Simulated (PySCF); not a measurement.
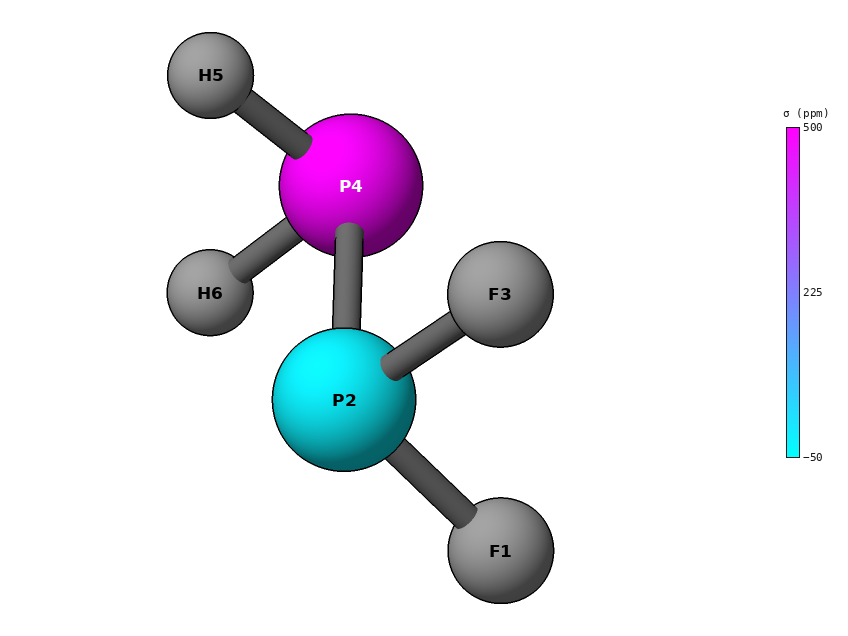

Atoms are coloured by their isotropic NMR shieldings (P only, the others grey). Computed geometry: GFN2-xTB optimisation. No frequency run is at hand to confirm it as a minimum. Method: GIAO PBE0/pcSseg-1 NMR shielding, non-relativistic, gas phase (PySCF 2.14.0).

List the isotropic NMR shieldings of the P atoms.

| atom | σ (ppm) |
| --- | --- |
| P2 | −21.3 |
| P4 | 488.6 |

The geometry is semi-empirical. Around P such bond lengths and angles can be off by a tenth of an ångström or more and by several degrees, and values that hang on the shape move with them.

The PBE0/pcSseg-1 NMR shielding run behind this (6 atoms in its input) took 16 s of wall time on one thread (processor not recorded).
